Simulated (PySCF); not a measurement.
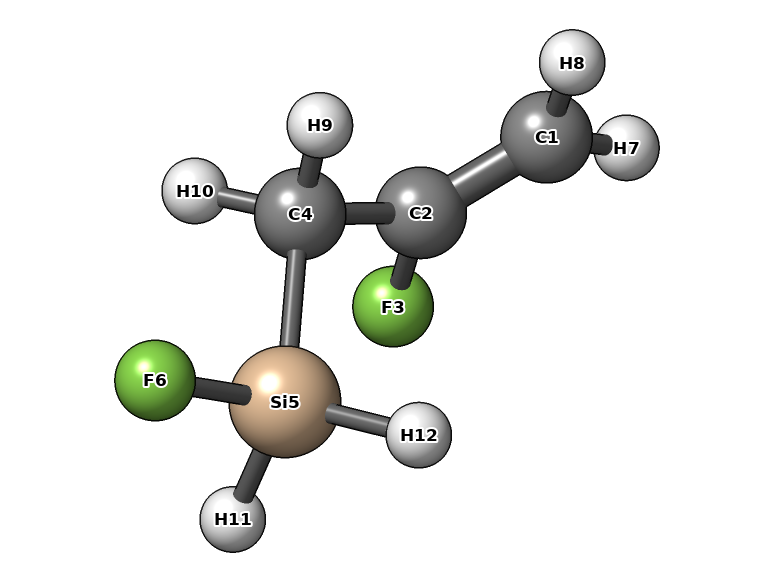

The thickness of each stick grows with its Mayer bond order. The geometry was computed by an optimisation with GFN2-xTB. No frequency run is at hand to confirm it as a minimum. Method: PBE0/pcSseg-1 (PySCF 2.14.0).

> Which bond has the highest Mayer bond order?

C1–C2, 1.93, at a length of 1.319 Å.

List the Mayer bond orders of C1–C2, C1–H7, C1–H8, C2–F3, C2–C4, C4–Si5, C4–H9, C4–H10, Si5–F6, Si5–H11, Si5–H12.

```csv
bond,Mayer order,length (Å)
C1–C2,1.93,1.319
C1–H7,0.94,1.075
C1–H8,0.95,1.073
C2–F3,0.92,1.360
C2–C4,1.02,1.482
C4–Si5,0.87,1.911
C4–H9,0.94,1.089
C4–H10,0.93,1.093
Si5–F6,0.91,1.613
Si5–H11,0.92,1.452
Si5–H12,0.92,1.455
```

The geometry is semi-empirical. Around Si such bond lengths and angles can be off by a tenth of an ångström or more and by several degrees, and values that hang on the shape move with them.

The PBE0/pcSseg-1 NMR shielding run behind this (12 atoms in its input) took 19 s on one thread of Intel Xeon at 2.7 GHz, with a peak memory of 0.68 GiB. The host was shared with other jobs, which can slow a run.
